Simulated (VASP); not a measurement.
## Zr(0001) in VASP

How does Zr(0001) behave as a surface?

Program: VASP 6.6.1. Level of theory: PBE; plane waves and PAW (Zr_sv). Results are calculated unless marked as measured.

### 1. Starting point

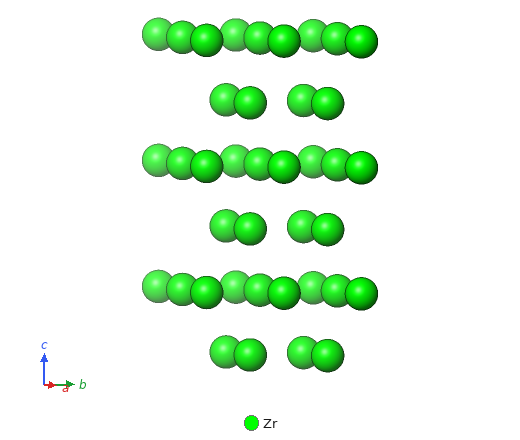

The starting structure, seen from the side, with the c axis up (zirconium green). 2×2×1 cells are drawn. Some periodic images of atoms are drawn too.

The cell holds 6 atoms: 6 Zr. Cell: a = 3.230 Å, b = 3.230 Å, c = 30.863 Å, α = 90.0°, β = 90.0°, γ = 60.0°. Vacuum lies along c.

Structure file:

```xyz
6
Lattice="3.2300 0.0000 0.0000 1.6150 2.7973 0.0000 0.0000 0.0000 30.8635" Properties=species:S:1:pos:R:3
Zr    3.2300    1.8648    9.0000
Zr    0.0000    0.0000   11.5727
Zr    3.2300    1.8648   14.1454
Zr    0.0000    0.0000   16.7181
Zr    3.2300    1.8648   19.2908
Zr    0.0000    0.0000   21.8635
```

### 2. Potential and states of the slab

A static run writes the electrostatic potential without exchange and correlation (LVHAR), which is flat in the vacuum and gives the level to count from. The dipole correction cancels the field that unlike faces would set up across the vacuum.

Input file INCAR:

```
SYSTEM = Zr
PREC = Normal
ENCUT = 300
EDIFF = 1E-06
NELM = 120
ISMEAR = -1
SIGMA = 0.1
LREAL = .FALSE.
ALGO = Fast
GGA = PE
NBANDS = 54
LASPH = .TRUE.
LORBIT = 11
LWAVE = .FALSE.
LCHARG = .TRUE.
IDIPOL = 3
LDIPOL = .TRUE.
DIPOL = 0.5 0.5 0.5
LVHAR = .TRUE.
LVACPOTAV = .TRUE.
LELF = .TRUE.
NEDOS = 1500
```

Input file POSCAR:

```
Zr
1.0
    3.2300000000      0.0000000000      0.0000000000
    1.6150000000      2.7972620542      0.0000000000
    0.0000000000      0.0000000000     30.8634750000
Zr
6
Direct
    0.6666666667      0.6666666667      0.2916068265
    0.0000000000      0.0000000000      0.3749640959
    0.6666666667      0.6666666667      0.4583213653
    0.0000000000      0.0000000000      0.5416786347
    0.6666666667      0.6666666667      0.6250359041
    0.0000000000      0.0000000000      0.7083931735
```

Input file KPOINTS:

```
Automatic mesh
0
Gamma
18 18 1
0 0 0
```

The projector-augmented-wave data sets are Zr_sv (PBE family, release 64).

Launch:

```console
$ mpirun -np 2 vasp_std
```

Log:

```text
[banner, memory and clock lines left out]
running    2 mpi-ranks, on    1 nodes
 distrk:  each k-point on    2 cores,    1 groups
 distr:  one band on    1 cores,    2 groups

 POSCAR found type information on POSCAR Zr
 POSCAR found :  1 types and       6 ions
 LDA part: xc-table for (Slater+PW92), standard interpolation
 POSCAR, INCAR and KPOINTS ok, starting setup
 FFT: planning ... GRIDC
 FFT: planning ... GRID_SOFT
 FFT: planning ... GRID
 WAVECAR not read
 entering main loop
       N       E                     dE             d eps       ncg     rms          rms(c)
DAV:   1     0.469153226245E+03    0.46915E+03   -0.30829E+04  5100   0.831E+02
DAV:   2     0.275716214674E+01   -0.46640E+03   -0.45028E+03  4656   0.297E+02
DAV:   3    -0.463686567853E+02   -0.49126E+02   -0.48065E+02  6266   0.553E+01
DAV:   4    -0.529349905176E+02   -0.65663E+01   -0.65334E+01  6632   0.224E+01
DAV:   5    -0.535680068351E+02   -0.63302E+00   -0.63285E+00  5924   0.506E+00    0.243E+01
RMM:   6    -0.896453196215E+02   -0.36077E+02   -0.35735E+01  5596   0.120E+01    0.232E+01
RMM:   7    -0.700012896596E+02    0.19644E+02   -0.16730E+01  5257   0.923E+00    0.182E+01
RMM:   8    -0.537494955780E+02    0.16252E+02   -0.54147E+00  5270   0.577E+00    0.108E+01
RMM:   9    -0.497281859274E+02    0.40213E+01   -0.11908E+00  4816   0.345E+00    0.640E+00
RMM:  10    -0.496690337714E+02    0.59152E-01   -0.30111E-01  6416   0.126E+00    0.531E+00
RMM:  11    -0.495581485367E+02    0.11089E+00   -0.75377E-02  6500   0.790E-01    0.439E+00
RMM:  12    -0.493190081373E+02    0.23914E+00   -0.52786E-01  6518   0.256E+00    0.452E-01
RMM:  13    -0.493230640215E+02   -0.40559E-02   -0.56666E-02  6775   0.700E-01    0.405E-01
RMM:  14    -0.493229943249E+02    0.69697E-04   -0.17207E-02  6643   0.471E-01    0.124E-01
RMM:  15    -0.493240514994E+02   -0.10572E-02   -0.82959E-03  7414   0.257E-01    0.882E-02
RMM:  16    -0.493242109977E+02   -0.15950E-03   -0.29190E-03  7503   0.163E-01    0.532E-02
RMM:  17    -0.493244133596E+02   -0.20236E-03   -0.15878E-03  7253   0.126E-01    0.582E-02
RMM:  18    -0.493246062279E+02   -0.19287E-03   -0.96420E-04  7399   0.898E-02    0.357E-02
RMM:  19    -0.493246675967E+02   -0.61369E-04   -0.54297E-04  7288   0.672E-02    0.159E-02
RMM:  20    -0.493247392748E+02   -0.71678E-04   -0.31554E-04  7057   0.518E-02    0.198E-02
WARNING in EDDRMM: call to ZHEGV failed, returncode =   6  3      9
RMM:  21    -0.493247864207E+02   -0.47146E-04   -0.21165E-04  7125   0.446E-02    0.428E-03
WARNING in EDDRMM: call to ZHEGV failed, returncode =   8  4     10
RMM:  22    -0.493248232807E+02   -0.36860E-04   -0.13973E-04  7032   0.339E-02    0.514E-03
WARNING in EDDRMM: call to ZHEGV failed, returncode =   6  3     23
RMM:  23    -0.493248366910E+02   -0.13410E-04   -0.85968E-05  6710   0.267E-02    0.344E-03
WARNING in EDDRMM: call to ZHEGV failed, returncode =   6  3     11
RMM:  24    -0.493248469255E+02   -0.10234E-04   -0.55432E-05  6382   0.209E-02    0.356E-03
WARNING in EDDRMM: call to ZHEGV failed, returncode =   6  3     14
WARNING in EDDRMM: call to ZHEGV failed, returncode =   8  4      9
WARNING in EDDRMM: call to ZHEGV failed, returncode =   8  4      7
WARNING in EDDRMM: call to ZHEGV failed, returncode =   6  3     10
RMM:  25    -0.493248552779E+02   -0.83524E-05   -0.36413E-05  6116   0.172E-02    0.181E-03
WARNING in EDDRMM: call to ZHEGV failed, returncode =   8  4     10
WARNING in EDDRMM: call to ZHEGV failed, returncode =   6  3     23
WARNING in EDDRMM: call to ZHEGV failed, returncode =   8  4      5
RMM:  26    -0.493248596929E+02   -0.44150E-05   -0.25063E-05  5254   0.139E-02    0.105E-03
WARNING in EDDRMM: call to ZHEGV failed, returncode =   8  4      6
WARNING in EDDRMM: call to ZHEGV failed, returncode =   6  3     15
RMM:  27    -0.493248628938E+02   -0.32009E-05   -0.18418E-05  4968   0.116E-02    0.901E-04
WARNING in EDDRMM: call to ZHEGV failed, returncode =   6  3      4
RMM:  28    -0.493248646099E+02   -0.17161E-05   -0.12634E-05  4327   0.958E-03    0.964E-04
RMM:  29    -0.493248652448E+02   -0.63490E-06   -0.92925E-06  4061   0.808E-03
|                                                                             |
|           W    W    AA    RRRRR   N    N  II  N    N   GGGG   !!!           |
|           W    W   A  A   R    R  NN   N  II  NN   N  G    G  !!!           |
|           W    W  A    A  R    R  N N  N  II  N N  N  G       !!!           |
|           W WW W  AAAAAA  RRRRR   N  N N  II  N  N N  G  GGG   !            |
|           WW  WW  A    A  R   R   N   NN  II  N   NN  G    G                |
|           W    W  A    A  R    R  N    N  II  N    N   GGGG   !!!           |
|                                                                             |
|     Did not find any points to average over, which means that no vacuum     |
|     field-free region was found. Please increase the size of  your cell     |
|     in the dimension of the dipole correction to obtain accurate            |
|     workfunction values.                                                    |
|                                                                             |

   1 F= -.49324865E+02 E0= -.49176177E+02  d E =-.297377E+00
```

The job ended after 2.9 min (2 MPI ranks of AMD EPYC 7R43, shared host; peak memory 0.35 GiB; 5.7 min of CPU time).

The logs omit lines about the potential files and the build; timing stands in the text.

Parts of OUTCAR (step 2):

```text
ion  position               nearest neighbor table
   1  0.667  0.667  0.292-   2 3.18   2 3.18   2 3.18
   2  0.000  0.000  0.375-   1 3.18   3 3.18   1 3.18   3 3.18   1 3.18   3 3.18
   3  0.667  0.667  0.458-   4 3.18   2 3.18   4 3.18   2 3.18   4 3.18   2 3.18
   4  0.000  0.000  0.542-   3 3.18   5 3.18   3 3.18   5 3.18   3 3.18   5 3.18
   5  0.667  0.667  0.625-   6 3.18   4 3.18   6 3.18   4 3.18   6 3.18   4 3.18
   6  0.000  0.000  0.708-   5 3.18   5 3.18   5 3.18

  LATTYP: Found a hexagonal cell.
 ALAT       =     3.2300000000
 C/A-ratio  =     9.5552554180

 Subroutine GETGRP returns: Found 12 space group operations
 (whereof  6 operations were pure point group operations)

The static configuration has the point symmetry C_3v.
 The point group associated with its full space group is D_3d.

 Found     37 irreducible k-points:

   k-points           NKPTS =     37   k-points in BZ     NKDIM =     37   number of bands    NBANDS=     54

   dimension x,y,z NGX =    14 NGY =   14 NGZ =  140
   dimension x,y,z NGXF=    28 NGYF=   28 NGZF=  280

   ENCUT  =  300.0 eV  22.05 Ry    4.70 a.u.   4.56  4.56 43.59*2*pi/ulx,y,z

   NELECT =      72.0000    total number of electrons

 k-points in reciprocal lattice and weights: Automatic mesh
   0.00000000  0.00000000  0.00000000       0.003
   0.05555556  0.00000000  0.00000000       0.019
   0.11111111  0.00000000  0.00000000       0.019
   0.16666667  0.00000000  0.00000000       0.019
   0.22222222  0.00000000  0.00000000       0.019
   0.27777778  0.00000000  0.00000000       0.019
   0.33333333  0.00000000  0.00000000       0.019
   0.38888889  0.00000000  0.00000000       0.019
   0.44444444  0.00000000  0.00000000       0.019
[...]
-0.38888889  0.27777778  0.00000000       0.037
  -0.33333333  0.33333333  0.00000000       0.006

 dipolmoment           0.000000      0.000000     -0.000004 electrons x Angstroem

 average (electrostatic) potential at core
       1 -81.3883       2 -81.0237       3 -81.0375       4 -81.0375       5 -81.0238
       6 -81.3883

 E-fermi :   2.5030

 k-point     1 :       0.0000    0.0000    0.0000
  band No.  band energies     occupation
    ...
     28      -1.0559      2.00000
     29      -0.6203      2.00000
     30      -0.4822      2.00000
     31       2.3854      1.52843
     32       2.4724      1.15202
     33       2.7504      0.15543
     34       3.0074      0.01281
     35       3.1786      0.00233
     36       3.2767      0.00087
     37       3.2767      0.00087
    ...

 k-point     2 :       0.0556    0.0000    0.0000
  band No.  band energies     occupation
    ...
     28      -0.9728      2.00000
     29      -0.5349      2.00000
     30      -0.4000      2.00000
     31       2.3518      1.63896
     32       2.4539      1.24083
     33       2.6576      0.35135
     34       2.9034      0.03585
     35       3.1061      0.00480
     36       3.1368      0.00353
     37       3.2109      0.00168
    ...

 k-point     3 :       0.1111    0.0000    0.0000
  band No.  band energies     occupation
    ...
     29      -0.2915      2.00000
     30      -0.1670      2.00000
     31       2.2117      1.89698
     32       2.2674      1.82691
     33       2.5457      0.78966
     34       2.6404      0.40422
     35       2.8050      0.09312
     36       2.9129      0.03264
     37       2.9436      0.02411
     38       3.0844      0.00595
    ...

  Total       -2.5238730     -2.5238730     -1.8148403      0.0000000     -0.0000000      0.0000000
  in kB      -14.5009877    -14.5009877    -10.4272188      0.0000000     -0.0000000      0.0000000
  external PRESSURE =     -13.1430648 kB  Pullay stress =       0.0000000 kB

  energy-cutoff  :      300.00
  volume of cell :      278.86
      direct lattice vectors                 reciprocal lattice vectors
     3.230000000  0.000000000  0.000000000     0.309597523 -0.178746213  0.000000000
     1.615000000  2.797262054  0.000000000     0.000000000  0.357492427  0.000000000
     0.000000000  0.000000000 30.863475000     0.000000000  0.000000000  0.032400759

 POSITION                                       TOTAL-FORCE (eV/Angst)
 -----------------------------------------------------------------------------------
      3.23000      1.86484      9.00000        -0.000000      0.000000      0.405425
      0.00000      0.00000     11.57269        -0.000000      0.000000     -0.535859
      3.23000      1.86484     14.14539        -0.000000     -0.000000     -0.009488
      0.00000      0.00000     16.71809        -0.000000     -0.000000      0.009488
      3.23000      1.86484     19.29078         0.000000     -0.000000      0.535859
      0.00000      0.00000     21.86348         0.000000     -0.000000     -0.405425
 -----------------------------------------------------------------------------------
    total drift:                               -0.000001     -0.000001     -0.000348

  FREE ENERGIE OF THE ION-ELECTRON SYSTEM (eV)
  ---------------------------------------------------
  free  energy   TOTEN  =       -49.3248652448 eV

  energy  without entropy=      -49.0274880899  energy(sigma->0) =      -49.17617667

 vacuum level on the upper side and lower side of the slab         6.698         6.698

 total charge
# of ion       s       p       d       tot
------------------------------------------
    1        2.232   5.926   1.612   9.771
    2        2.227   5.957   1.622   9.805
    3        2.230   5.954   1.636   9.820
    4        2.230   5.954   1.636   9.820
    5        2.227   5.957   1.622   9.805
    6        2.232   5.926   1.612   9.771
--------------------------------------------------
tot         13.378  35.675   9.740  58.792

[... 3 further parts left out ...]
```

This step gave:

| Quantity | Value |
| --- | --- |
| electronic steps | 29 |
| electrons | 72 |
| free energy (TOTEN) | -49.32 eV |
| energy at zero smearing | -49.18 eV |
| Fermi energy | 2.503 eV |
| metallic | yes |
| DOS at the Fermi level | 8.817 states/eV/cell |
| dipole moment | 0, 0, -4.00e-6 e·Å |
| vacuum levels | 6.698, 6.698 eV |
| work functions of the upper and lower face | 4.195, 4.195 eV |

The density of states has structure finer than the step of the table below, so its rows give means over 2 eV, whole bins alone (the curve runs from -12.0 to 7.96 eV). Peaks (eV: height): total -2.1: 7.92, -0.9: 9.88, 0.9: 11.2, 4.4: 5.23; Zr s -2.6: 0.637; Zr p -0.7: 0.335, 0.3: 0.401; Zr d -0.9: 4.92, 0.9: 6.53, 4.4: 4.18.

Means over bins of 0.080 eV. Density of states against energy, zero at the Fermi level; means over each step; values in states/eV/cell:

```csv
energy (eV),total,Zr s,Zr p,Zr d
-8,0,0,0,0
-6,0.0579,0.0165,5.6e-4,1.8e-5
-4,1.14,0.252,0.0376,0.0920
-2,6.58,0.403,0.180,2.69
0,9.52,0.0944,0.331,4.98
2,7.44,0.0346,0.170,4.84
4,4.87,0.0240,0.0630,3.71
6,0.370,0.00141,0.00340,0.312
```

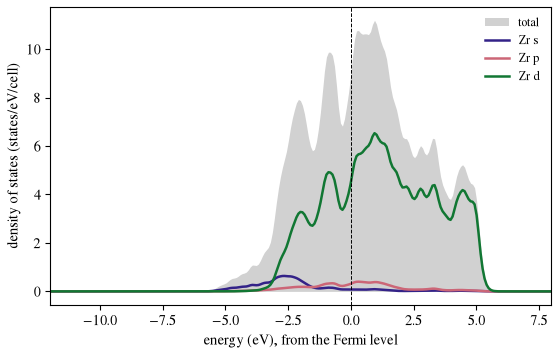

Density of states against energy.

The planar average of the electrostatic potential oscillates, so the rows of the table below give means over windows of 2.59 Å about each position, cut where the curve ends. Its maxima inside the range that stand out by 2 % of the span (Å: eV): 10.3: -0.0685, 12.9: -0.271, 15.4: -0.354, 18.0: -0.271, 20.6: -0.0686. Its minima: 9.0: -18.4, 11.6: -18.3, 14.1: -18.2, 16.8: -18.2, 19.3: -18.3, 21.8: -18.4.

Zero at the Fermi level. The planar average of the electrostatic potential by height; means over each step:

```csv
height (Å),planar average of the electrostatic potential (eV)
1.29,4.20
3.88,4.19
6.47,3.47
9.06,-8.99
11.65,-8.87
14.24,-8.93
16.84,-8.92
19.42,-8.86
22.02,-8.89
24.60,3.73
27.20,4.20
29.78,4.20
```

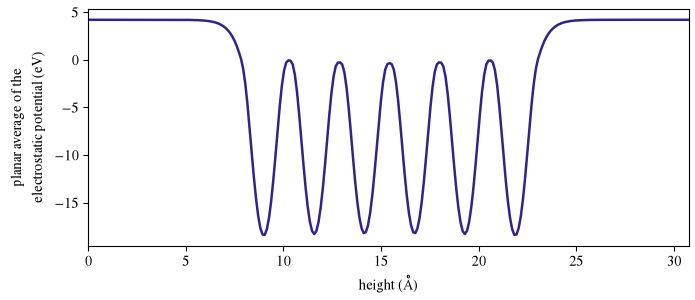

Planar average of the electrostatic potential, plotted against height.

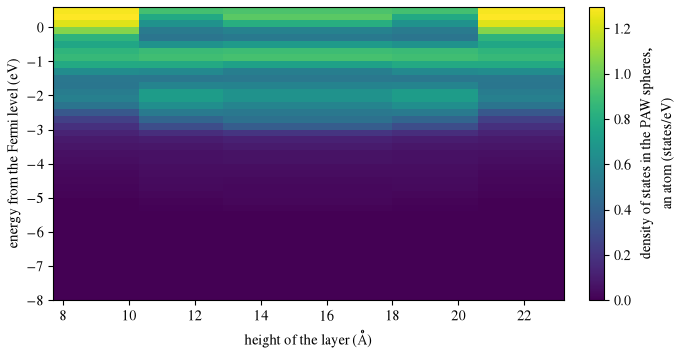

Density of states in the PAW spheres, an atom over height of the layer and energy from the Fermi level.

Force by atom:

```csv
atom,x (eV/Å),y (eV/Å),z (eV/Å),size
Zr1,0.000,0.000,0.405,0.405
Zr2,0.000,0.000,-0.536,0.536
Zr3,0.000,0.000,-0.009,0.009
Zr4,0.000,0.000,0.009,0.009
Zr5,0.000,0.000,0.536,0.536
Zr6,0.000,0.000,-0.405,0.405
```

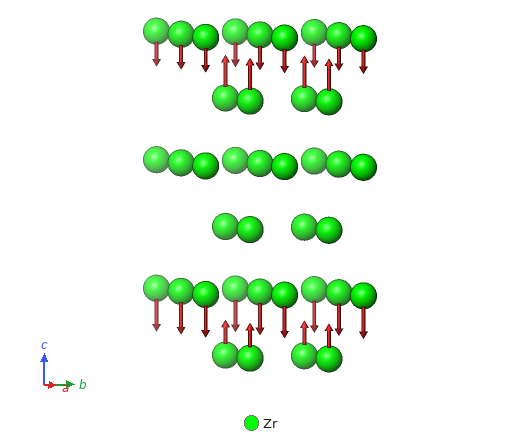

Force as arrows, the longest 0.536 eV/Å. 2×2×1 cells are drawn. Some periodic images of atoms are drawn too.

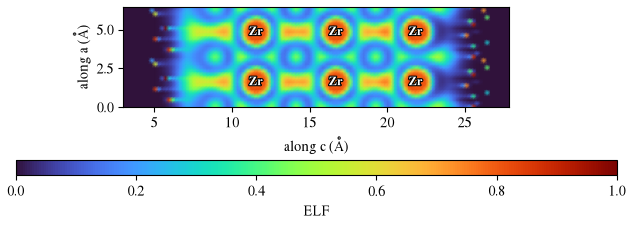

ELF in the ca plane at fractional y = 0.000, with atoms of Zr within 0.2 Å of it. It is the smooth field of the valence electrons, not physical close to the nuclei. The map starts off the cell's origin, so that atoms lie inside it. The far vacuum is left out of the map.

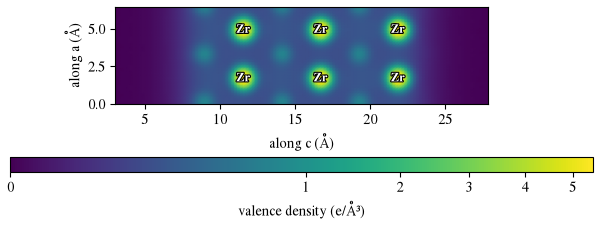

Valence density in the ca plane at fractional y = 0.000, with atoms of Zr within 0.2 Å of it. It is the smooth field of the valence electrons, not physical close to the nuclei. The map starts off the cell's origin, so that atoms lie inside it. The colour scale is stretched toward low values. The far vacuum is left out of the map.

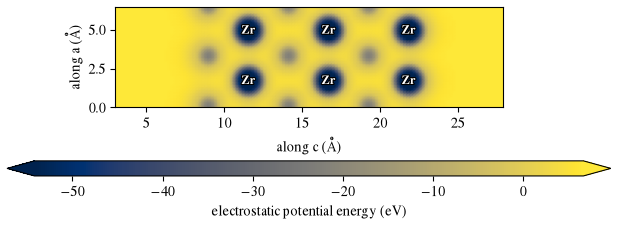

Electrostatic potential energy in the ca plane at fractional y = 0.000, with atoms of Zr within 0.2 Å of it. With pseudopotentials it is smooth inside the atoms' cores, unlike the true potential. The map starts off the cell's origin, so that atoms lie inside it. The far vacuum is left out of the map.

The map of layer states is cut here 0.5 eV above the Fermi level, so it leaves out the states above that.

The vacuum level lies 4.20 eV above the Fermi level at the upper face; both faces agree, as the slab has next to no dipole.

The program found no field-free point at its default tolerance, but its printed level agrees with the flat part of the planar average.

On this mesh the fine structure of the density of states is sampling noise, and high empty states may be cut by the number of bands.

(Continued in part 2 of 4.)

[Lines on the potential files, build, host, timing and source positions are cut from VASP's logs without a mark.]

[Logs are printed without paths, hosts, clocks, repeated set-up lines and the standing remarks that a program may print on its own settings, such as how far it seeks lower states.]

[Hosts, paths, dates, database ids (printed as entryN), source tags and the programs' standing remarks are cut or masked in the printed files.]

[Runs that stopped without an error message from VASP are left out.]

[In band tables of VASP the shares of atoms and orbitals are scaled to a sum of 1 inside the atoms' spheres.]
